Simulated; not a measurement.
CHCuFGaO

The calculation's input:

```
crystal:
  periodic: [false, false, false]
  atoms:
    - {symbol: C, position_ang: [-0.997606, -2.004575, 0.372096]}
    - {symbol: Cu, position_ang: [-0.081863, -0.521559, -0.009430]}
    - {symbol: F, position_ang: [0.640994, 0.283865, -1.650580]}
    - {symbol: Ga, position_ang: [1.334572, 1.774380, -0.604177]}
    - {symbol: O, position_ang: [-1.581286, -2.910696, 0.755731]}
    - {symbol: H, position_ang: [0.495768, 0.716706, 0.854389]}
basis:
  gaussian: {orbitals: def2-TZVPD}
output: {forces: true, orbitals: {seedname: orbitals}}
hamiltonian: {xc: pbe0}
```

Launched as:

```sh
dft run input.yaml --threads 2 --pin off --max-ram 4350MiB --events-out events.jsonl --progress --plain --runs-dir runs
```

Geometry: r2SCAN-D4/def2-SVP.

These are results of an electronic-structure code, isolated molecule in a Gaussian basis; Kohn-Sham density functional theory, functional PBE0, not measurements.

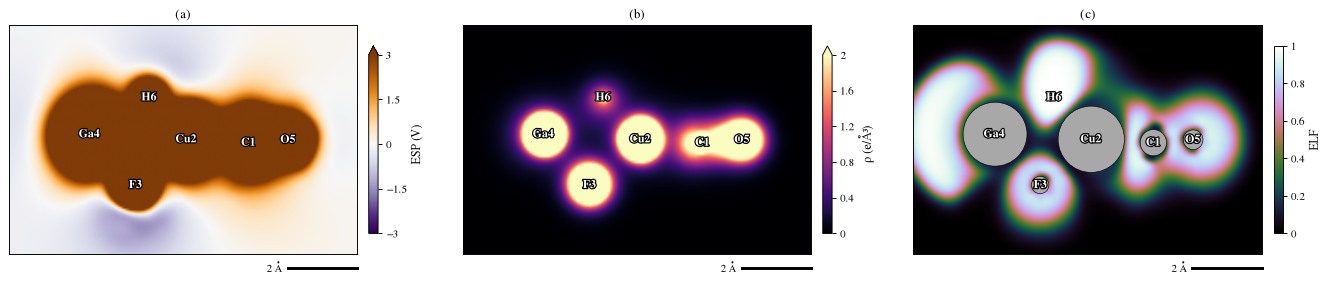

Figure 1. (a) electrostatic potential; (b) electron density; (c) ELF on the molecular plane. Grey discs cover the atomic cores in the ELF map.

### What do the fields say about this system?

The section cuts through C, Cu, F, Ga, O and H sites.
C–O (1.14 Å): ρ is about 4 e/Å³ halfway; the ELF peaks at about 0.85 between the atoms; a short, multiple covalent bond.
C–Cu (1.78 Å): ρ at the midpoint is about 0.99 e/Å³; the ELF peaks at about 0.90 in the valence shell of C, 0.6 Å from its nucleus, and is about 0.25 at the midpoint.
Ga–F (1.95 Å): ρ at the midpoint is about 0.56 e/Å³; the ELF peaks at about 0.85 in the valence shell of F, 0.5 Å from its nucleus, and is about 0.15 at the midpoint.
Cu–F (1.97 Å): ρ at the midpoint is about 0.5 e/Å³; the ELF peaks at about 0.85 in the valence shell of F, 0.5 Å from its nucleus, and is about 0.10 at the midpoint.
Cu–H (1.62 Å): the density is about 0.92 e/Å³ at the midpoint; the ELF climbs to about 1 towards the hydrogen.
The ELF also peaks beside O5, away from the bonds: lone-pair regions.
In this plane, outside the dense part of the molecule, the potential is most negative (−1.5 V) near F3.

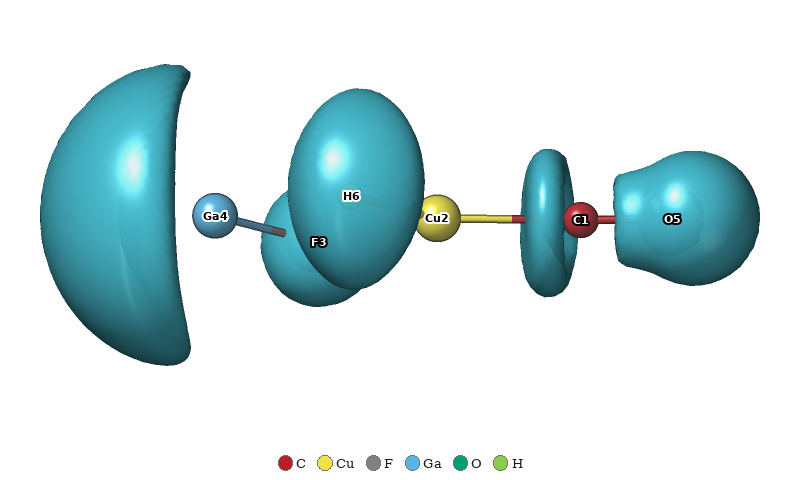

Figure 2. Isosurface of the electron localisation function at 0.75 (cyan), seen from one side. Only the valence region is drawn (cores and ρ < 0.01 e/Å³ removed).

### What do the ELF domains correspond to?

The ELF exceeds this value in one region around a hydrogen nucleus, one lobe of the valence shell of C pointing towards Cu (polar bonds), one region on O in which the atom's valence shell and bonds are merged, one lobe on Ga, pointing away from the bonds (lone pairs) and one region wrapped around F (its valence shell).

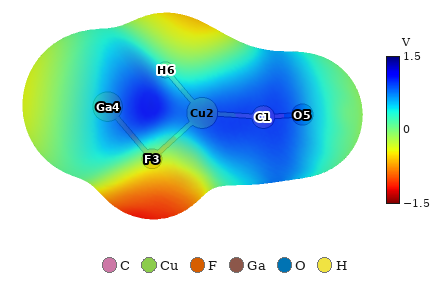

Figure 3. The molecular electrostatic potential painted on the density surface at 0.001 e/bohr³, seen at a tilt; the colour scale runs from red (negative) to blue (positive).

### Where is the surface potential most negative and most positive?

The most negative region (about −1.2 V) lies over F3, the most positive (about +1.1 V) over Ga4.

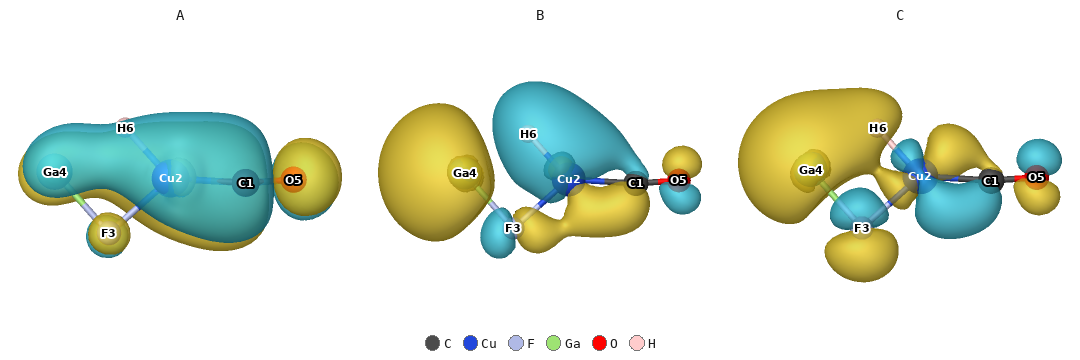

Figure 4. Three frontier orbitals at ±0.06 Å⁻³ᐟ² (yellow and cyan are the two phases), in no order.

### Order the three orbitals by energy and name them.

C is the HOMO−1 (−8.25 eV). Its weight (Hirshfeld) is mainly on Cu2 (about 35 %), Ga4 (about 30 %) and F3 (about 20 %); it is symmetric in the molecular plane (an in-plane orbital: σ, lone-pair or in-plane π type). B is the HOMO (−6.32 eV). By Hirshfeld shares it lies mainly on Ga4 (about 55 %), H6 (about 20 %) and Cu2 (about 15 %); it is symmetric in the molecular plane (an in-plane orbital: σ, lone-pair or in-plane π type). A is the LUMO (−2.21 eV). By Hirshfeld shares it lies mainly on C1 (about 40 %), Cu2 (about 25 %), O5 (about 20 %) and Ga4 (about 10 %); it changes sign across the molecular plane (π type); π-bonding across C1–Cu2; π-antibonding (a node) across C1–O5.

### What is the HOMO–LUMO gap?

4.11 eV between the orbital energies.

Cost: the run behind this (6 atoms in its input) took 12 s on 2 threads of Arm Neoverse V1. The host was shared, so the time is rough. The program was a development build.
